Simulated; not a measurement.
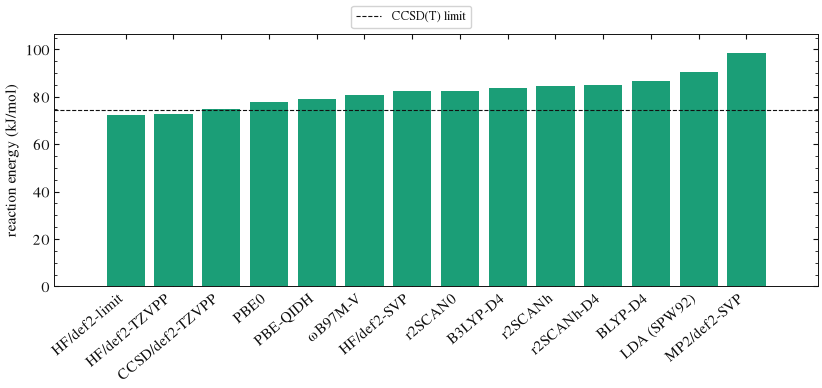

Electronic reaction energy of BSiNH₄O (OB1N[SiH2]1) + H₂ ([H][H]) → BSiNH₄ (B1N[SiH2]1) + H₂O (O) (SMILES in brackets) at several levels (functionals in def2-TZVPP unless a basis is named), isolated molecules at PBE0-D4 triple-zeta geometries, minima by their frequencies, no zero-point or thermal terms. The line is frozen-core CCSD(T) at the basis limit (MP2 extrapolated from triple and quadruple zeta, plus CCSD(T) less MP2 in a smaller set). PBE-QIDH holds a correlation term that converges slowly with the basis, so part of the distance to the limit is basis error. No dispersion term is added to PBE0, PBE-QIDH, r2SCAN0 and r2SCANh. The distance of CCSD/def2-TZVPP, HF/def2-SVP and MP2/def2-SVP to the limit includes basis error.

Question: What do zero-point energy and temperature add?

Answer: Zero-point change 13.2 kJ/mol; at 298.15 K and 1 bar the CCSD(T) limit plus thermal terms gives an enthalpy of reaction of 86.2 and a free energy of 76.5 kJ/mol (harmonic PBE0-D4 modes, ideal gas).

Question: Give the values.

Answer:
| level | kJ/mol | less CCSD(T) limit |
| --- | --- | --- |
| HF/def2-limit | 72.4 | −1.9 |
| HF/def2-TZVPP | 72.8 | −1.5 |
| CCSD/def2-TZVPP | 75.0 | 0.6 |
| PBE0 | 77.9 | 3.6 |
| PBE-QIDH | 79.3 | 4.9 |
| ωB97M-V | 80.8 | 6.4 |
| HF/def2-SVP | 82.4 | 8.1 |
| r2SCAN0 | 82.5 | 8.1 |
| B3LYP-D4 | 83.8 | 9.5 |
| r2SCANh | 84.4 | 10.0 |
| r2SCANh-D4 | 85.1 | 10.8 |
| BLYP-D4 | 86.9 | 12.6 |
| LDA (SPW92) | 90.6 | 16.3 |
| MP2/def2-SVP | 98.5 | 24.1 |
| CCSD(T) limit | 74.3 | 0.0 |
